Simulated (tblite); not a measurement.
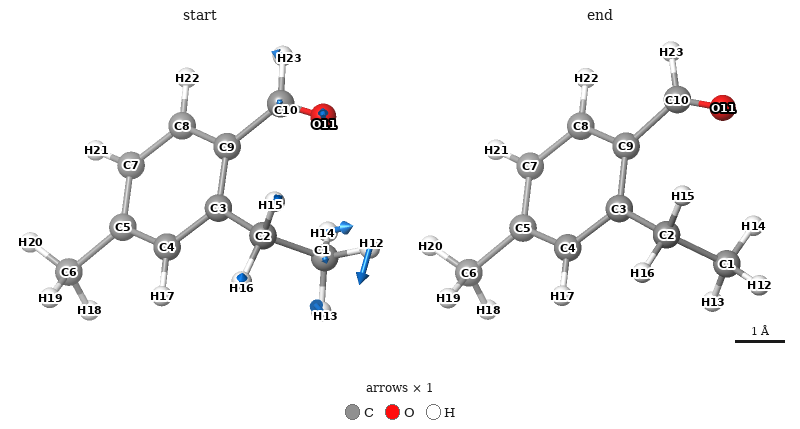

The structure of C$_{10}$H$_{12}$O before (left) and after (right) a relaxation, at one scale. The blue arrows give the displacements, at their true length.

A ball-and-stick model, seen at a tilt.

Method: GFN2-xTB geometry optimisation, gas phase in tblite. 

Question: What changed between the two?

Answer: The atom that moves furthest after the best rigid fit is H12 (0.79 Å). Largest moves by element: H 0.79 Å, O 0.23 Å, C 0.14 Å. Among the contacts that change: C1–H12 1.130 → 1.087 Å, C10–O11 1.250 → 1.207 Å, C3–C9 1.376 → 1.407 Å, C1–H13 1.116 → 1.088 Å. Among the angles between lasting bonds that change: C1–C2–H16 104.8° → 109.3°, C3–C2–H15 114.5° → 110.3°, H18–C6–H20 112.3° → 108.2°. Among other motions, torsion angles change about C1–C2 by about 45°. The energy falls by 10.9 kcal/mol in 81 geometry steps. Cost: 0.52 s on 2 threads of AMD EPYC 9R45 96-Core Processor, on a shared host.
